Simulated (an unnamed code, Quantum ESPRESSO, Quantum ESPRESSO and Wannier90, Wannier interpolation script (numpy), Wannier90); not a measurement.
# free-standing triangular V monolayer, spacing 2.68 A: spin Hall conductivity from Wannier functions

Wanted: a Wannier model of free-standing triangular V monolayer, spacing 2.68 A with spin–orbit coupling and its spin Hall conductivity.

Calculated with Quantum ESPRESSO and Wannier90; PBE, plane waves, spinors with spin–orbit coupling; Wannier interpolation.

## (1) Starting point

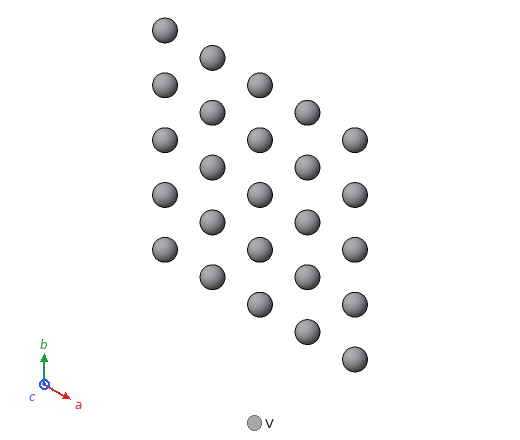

The starting structure, seen from above (vanadium grey). 4×4×1 cells are drawn. Some periodic images of atoms are drawn too.

The cell holds 1 atom: 1 V. Its edges and angles: a = 2.680 Å, b = 2.680 Å, c = 14.000 Å, α = 90.0°, β = 90.0°, γ = 120.0°. model lattice. Vacuum lies along c.

 

## (2) SCF on spinors

Without spin–orbit coupling the anomalous Hall conductivity of a collinear magnet vanishes, so the run uses two-component states. It also sets the energy scale for the windows of the Wannier step. With the coupling on, the direction of the moments lowers the symmetry and decides which components may be finite.

Starting order: parallel moments, majority spin along (0.00, 0.00, 1.00).

File scf.in:

```
&control
  calculation = 'scf', prefix = 'w', outdir = './tmp', pseudo_dir = './pseudo'
/
&system
  ibrav = 0, nat = 1, ntyp = 1
  ecutwfc = 85
  occupations = 'smearing', smearing = 'gauss', degauss = 0.009996
  nbnd = 29
  noncolin = .true., lspinorb = .true.
  starting_magnetization(1) = 0.173, angle1(1) = 0.0000, angle2(1) = 0.0000
/
&electrons
  conv_thr = 1e-09, mixing_beta = 0.4, mixing_mode = 'plain', electron_maxstep = 100
/
CELL_PARAMETERS angstrom
 2.68000000 0.00000000 0.00000000
 -1.34000000 2.32094800 0.00000000
 0.00000000 0.00000000 14.00000000
ATOMIC_SPECIES
 V 1.0 V.upf
ATOMIC_POSITIONS crystal
 V 0.00000000 0.00000000 0.50000000
K_POINTS automatic
 9 9 1 0 0 0
```

Command:

```
$ OMP_NUM_THREADS=1 mpirun -n 2 pw.x -nk 2 -in scf.in > scf.out
```

The program printed:

```text
[excerpt: banner, timings and solver notes left out]
Program PWSCF v.7.5 starts
     bravais-lattice index     =            0
     lattice parameter (alat)  =       5.0645  a.u.
     unit-cell volume          =     587.6583 (a.u.)^3
     number of atoms/cell      =            1
     number of atomic types    =            1
     number of electrons       =        13.00
     number of Kohn-Sham states=           29
     kinetic-energy cutoff     =      85.0000  Ry
     charge density cutoff     =     340.0000  Ry
     scf convergence threshold =      1.0E-09
     mixing beta               =       0.4000
     number of iterations used =            8  plain     mixing
     Exchange-correlation= PBE
                           (   1   4   3   4   0   0   0)
     Noncollinear calculation with spin-orbit
     celldm(1)=   5.064466  celldm(2)=   0.000000  celldm(3)=   0.000000
     celldm(4)=   0.000000  celldm(5)=   0.000000  celldm(6)=   0.000000
     crystal axes: (cart. coord. in units of alat)
               a(1) = (   1.000000   0.000000   0.000000 )
               a(2) = (  -0.500000   0.866025   0.000000 )
               a(3) = (   0.000000   0.000000   5.223881 )
     reciprocal axes: (cart. coord. in units 2 pi/alat)
               b(1) = (  1.000000  0.577350 -0.000000 )
               b(2) = (  0.000000  1.154701  0.000000 )
               b(3) = (  0.000000 -0.000000  0.191429 )
     PseudoPot. # 1 for V  read from file:
     ./pseudo/V.upf
     Pseudo is Norm-conserving + core correction, Zval = 13.0
     Generated using ONCVPSP code by D. R. Hamann
     atomic species   valence    mass     pseudopotential
     V                13.00     1.00000     V ( 1.00)
     24 Sym. Ops., with inversion, found
   Cartesian axes
     site n.     atom                  positions (alat units)
         1        V      tau(   1) = (   0.0000000   0.0000000   2.6119403  )
     number of k points=    12  Gaussian smearing, width (Ry)=  0.0100
                       cart. coord. in units 2pi/alat
        k(    1) = (   0.0000000   0.0000000   0.0000000), wk =   0.0123457
        k(    2) = (   0.0000000   0.1283001   0.0000000), wk =   0.0740741
        k(    3) = (   0.0000000   0.2566001   0.0000000), wk =   0.0740741
        k(    4) = (   0.0000000   0.3849002   0.0000000), wk =   0.0740741
        k(    5) = (   0.0000000   0.5132003   0.0000000), wk =   0.0740741
        k(    6) = (   0.1111111   0.1924501   0.0000000), wk =   0.0740741
        k(    7) = (   0.1111111   0.3207502   0.0000000), wk =   0.1481481
        k(    8) = (   0.1111111   0.4490502   0.0000000), wk =   0.1481481
[... cut ...]
          k = 0.1111 0.5774 0.0000 (  7742 PWs)   bands (ev):
   -65.1821 -65.1820 -39.7158 -39.7157 -38.9846 -38.9845 -38.6974 -38.6974
    -3.0766  -3.0765  -2.1690  -2.1688   0.0032   0.0033   0.0573   0.0574
     0.3507   0.3507   3.2498   3.2498   6.5724   6.5728   6.5910   6.5912
     8.5530   8.5534   9.6848   9.6850  10.3597
          k = 0.2222 0.3849 0.0000 (  7769 PWs)   bands (ev):
   -65.1972 -65.1972 -39.6745 -39.6744 -38.9283 -38.9282 -38.7073 -38.7072
    -1.9926  -1.9925  -1.9470  -1.9470  -1.8881  -1.8880  -0.2816  -0.2815
    -0.1055  -0.1054   2.5166   2.5166   4.7147   4.7151   6.9478   6.9479
     8.3258   8.3260   8.5026   8.5027  10.9031
          k = 0.2222 0.5132 0.0000 (  7743 PWs)   bands (ev):
   -65.1777 -65.1776 -39.7040 -39.7039 -38.9453 -38.9452 -38.7787 -38.7786
    -2.2715  -2.2715  -1.8345  -1.8344  -0.8947  -0.8947  -0.5471  -0.5470
     0.0428   0.0429   4.2682   4.2683   6.8483   6.8487   7.5806   7.5808
     9.3689   9.3691   9.9558   9.9562  10.1672
          k = 0.3333 0.5774 0.0000 (  7758 PWs)   bands (ev):
   -65.1709 -65.1708 -39.7061 -39.7060 -38.9013 -38.9013 -38.8629 -38.8628
    -1.5067  -1.5067  -1.5001  -1.5000  -1.2988  -1.2986  -1.2742  -1.2741
     0.1109   0.1110   6.6388   6.6389   6.6574   6.6576   7.7855   7.7857
     8.7344   8.7349  10.0854  10.0858  10.0930
     the Fermi energy is    -1.1480 ev
!    total energy              =    -147.43171514 Ry
     estimated scf accuracy    <          1.2E-10 Ry
     smearing contrib. (-TS)   =      -0.00093091 Ry
     internal energy E=F+TS    =    -147.43078423 Ry
     The total energy is F=E-TS. E is the sum of the following terms:
     one-electron contribution =    -385.00086830 Ry
     hartree contribution      =     190.07886110 Ry
     xc contribution           =     -22.69511043 Ry
     ewald contribution        =      70.18633339 Ry
     total magnetization       =     0.00     0.00     0.00 Bohr mag/cell
     absolute magnetization    =     0.00 Bohr mag/cell
     convergence has been achieved in  55 iterations
     XML data file, charge density, pseudopotentials, collected wavefunctions
     Called by init_run:
     Called by electrons:
     Called by c_bands:
     Called by *egterg:
     Called by h_psi:
                                        0.00s GPU  (    1100 calls)
     General routines
     Parallel routines
=------------------------------------------------------------------------------=
   JOB DONE.
=------------------------------------------------------------------------------=
=------------------------------------------------------------------------------=
   JOB DONE.
=------------------------------------------------------------------------------=
```

The job ended after 3.1 min (2 MPI ranks of Arm Neoverse V2, shared host).

Numbers from this step:

```
Fermi energy           : -1.148 eV
magnetization          : 0, 0, 0 μB
absolute magnetization : 0 μB
```

The spin moment in the sphere vanishes on all atoms.

The moments are lost.

## (3) States along a path

A path that lies mostly off the mesh serves as the test of the interpolation.

File bands.in:

```
&control
  calculation = 'bands', prefix = 'w', outdir = './tmp', pseudo_dir = './pseudo', verbosity = 'low'
/
&system
  ibrav = 0, nat = 1, ntyp = 1
  ecutwfc = 85
  occupations = 'smearing', smearing = 'gauss', degauss = 0.009996
  nbnd = 29
  noncolin = .true., lspinorb = .true.
  starting_magnetization(1) = 0.173, angle1(1) = 0.0000, angle2(1) = 0.0000
/
&electrons
  conv_thr = 1e-09, mixing_beta = 0.4, mixing_mode = 'plain', electron_maxstep = 100, diago_full_acc = .true.
/
CELL_PARAMETERS angstrom
 2.68000000 0.00000000 0.00000000
 -1.34000000 2.32094800 0.00000000
 0.00000000 0.00000000 14.00000000
ATOMIC_SPECIES
 V 1.0 V.upf
ATOMIC_POSITIONS crystal
 V 0.00000000 0.00000000 0.50000000
K_POINTS crystal_b
4
 0.00000000 0.00000000 0.00000000 10
 0.50000001 -0.00000001 0.00000000 10
 0.33333334 0.33333332 0.00000000 10
 0.00000000 0.00000000 0.00000000 10
```

Command:

```
$ OMP_NUM_THREADS=1 mpirun -n 2 pw.x -nk 2 -in bands.in > bands.out
```

The program printed:

```text
[excerpt: banner, timings and solver notes left out]
[banner, memory and clock lines left out]
     bravais-lattice index     =            0
     lattice parameter (alat)  =       5.0645  a.u.
     unit-cell volume          =     587.6583 (a.u.)^3
     number of atoms/cell      =            1
     number of atomic types    =            1
     number of electrons       =        13.00
     number of Kohn-Sham states=           29
     kinetic-energy cutoff     =      85.0000  Ry
     charge density cutoff     =     340.0000  Ry
     Exchange-correlation= PBE
[...]
The potential is recalculated from file :
     ./tmp/w.save/charge-density
     Starting wfcs are   20 randomized atomic wfcs +    9 random wfcs
     Band Structure Calculation
MPI_ABORT was invoked on rank 1 in communicator MPI_COMM_WORLD
  Errorcode: 105
NOTE: invoking MPI_ABORT causes Open MPI to kill all MPI processes.
You may or may not see output from other processes, depending on
exactly when Open MPI kills them.
"abort". This may have caused other processes in the application to be
terminated by signals sent by prterun (as reported here).
"abort". This may have caused other processes in the application to be
terminated by signals sent by prterun (as reported here).
```

Run time: 27 s. Hardware: 2 MPI ranks.

The run ended with an error.

## (4) States on the Wannier mesh

This interface needs every point of a uniform mesh, without symmetry, and many empty states for the outer window.

File nscf.in:

```
&control
  calculation = 'nscf', prefix = 'w', outdir = './tmp', pseudo_dir = './pseudo', verbosity = 'low'
/
&system
  ibrav = 0, nat = 1, ntyp = 1
  ecutwfc = 85
  occupations = 'smearing', smearing = 'gauss', degauss = 0.009996
  nbnd = 89
  noncolin = .true., lspinorb = .true.
  starting_magnetization(1) = 0.173, angle1(1) = 0.0000, angle2(1) = 0.0000
  nosym = .true., noinv = .true.
/
&electrons
  conv_thr = 1e-09, mixing_beta = 0.4, mixing_mode = 'plain', electron_maxstep = 100, diago_full_acc = .true.
/
CELL_PARAMETERS angstrom
 2.68000000 0.00000000 0.00000000
 -1.34000000 2.32094800 0.00000000
 0.00000000 0.00000000 14.00000000
ATOMIC_SPECIES
 V 1.0 V.upf
ATOMIC_POSITIONS crystal
 V 0.00000000 0.00000000 0.50000000
K_POINTS crystal
36
 0.0000000000 0.0000000000 0.0000000000 0.02777778
 0.0000000000 0.1666666667 0.0000000000 0.02777778
 0.0000000000 0.3333333333 0.0000000000 0.02777778
 ... (the rest of the uniform mesh)
```

Command:

```
$ OMP_NUM_THREADS=1 mpirun -n 2 pw.x -nk 2 -in nscf.in > nscf.out
```

The program printed:

```text
[excerpt: banner, timings and solver notes left out]
[banner, memory and clock lines left out]
     bravais-lattice index     =            0
     lattice parameter (alat)  =       5.0645  a.u.
     unit-cell volume          =     587.6583 (a.u.)^3
     number of atoms/cell      =            1
     number of atomic types    =            1
     number of electrons       =        13.00
     number of Kohn-Sham states=           89
     kinetic-energy cutoff     =      85.0000  Ry
     charge density cutoff     =     340.0000  Ry
[...]
21.6693  21.6695  22.0549  22.0550  23.3535  23.3536  23.4184  23.4185
    24.1498  24.1500  24.2029  24.2045  25.3875  25.3877  27.5645  27.5647
    27.7762  27.7769  28.0406  28.0408  28.9098  28.9099  29.2872  29.2873
    29.4546  29.4547  30.0448  30.0450  30.5801  30.5803  31.1403  31.1415
    32.4123
     the Fermi energy is    -1.1118 ev
     (compare with:    -1.1480 eV, computed in scf)
     XML data file, pseudopotentials, collected wavefunctions
                                        0.00s GPU  (    1003 calls)
                                        0.00s GPU  (    1003 calls)
```

It took 6.1 min on 2 MPI ranks.

## (5) Overlaps, projections and spin matrices

Overlaps between neighbouring points give spreads and the position operator; the spin matrices serve the spin current.

File pw2wan.in:

```
&inputpp
  outdir = './tmp', prefix = 'w', seedname = 'w'
  write_mmn = .true., write_amn = .true., write_spn = .true., spn_formatted = .true.
/
```

Command:

```
$ OMP_NUM_THREADS=1 mpirun -n 2 pw2wannier90.x -in pw2wan.in > pw2wannier90.out
```

The program printed:

```text
[excerpt: banner, timings and solver notes left out]
[banner, memory and clock lines left out]
     Reading nscf_save data
     ./tmp/w.save/
     IMPORTANT: XC functional enforced from input :
     Exchange-correlation= PBE
                           (   1   4   3   4   0   0   0)
     Any further DFT definition will be discarded
     Please, verify this is what you really want
     Reading collected, re-writing distributed wavefunctions
      Spin CASE ( non-collinear )
  Wannier mode is: standalone
  -----------------
  *** Reading nnkp
  -----------------
[...]
0.000000    0.000000    2.611940  1  1  1    1.000000
[... cut ...]
  *** Compute  A projections
  Number of local k points =       36
  AMN calculated
  ---------------
  *** Compute  M
  ---------------
  Number of local k points =       36
  MMN calculated
  ------------------
  *** Compute  Spin
  ------------------
  Number of local k points =       36
  SPIN calculated
  *** Orbital terms are not computed
  *** SHC terms are not computed
  ----------------
  *** Write bands
  ----------------
  *** Plot info is not printed
  *** Parity info is not printed
  ------------
  *** Stop pp
  ------------
     Internal routines:
     Internal routines:
```

Wall time 57 s (2 MPI ranks); 1.9 min of CPU time.

(Part 1 of 2 ends here.)

[Logs and program files are shortened in this print: banners, set-up blocks, solver, clock and traceback lines can be left out without a mark of their own.]

[Logs are printed without paths, hosts, clocks, repeated set-up lines and the standing remarks that a program may print on its own settings, such as how far it seeks lower states.]

[Hosts, paths, dates, database ids (printed as entryN), source tags and the programs' standing remarks are cut or masked in the printed files.]

[Where a cell is said to come from a database of computed structures, the database is the Materials Project.]

[Lattice constants of own cells that a recipe calls measured were typed without a cited source.]
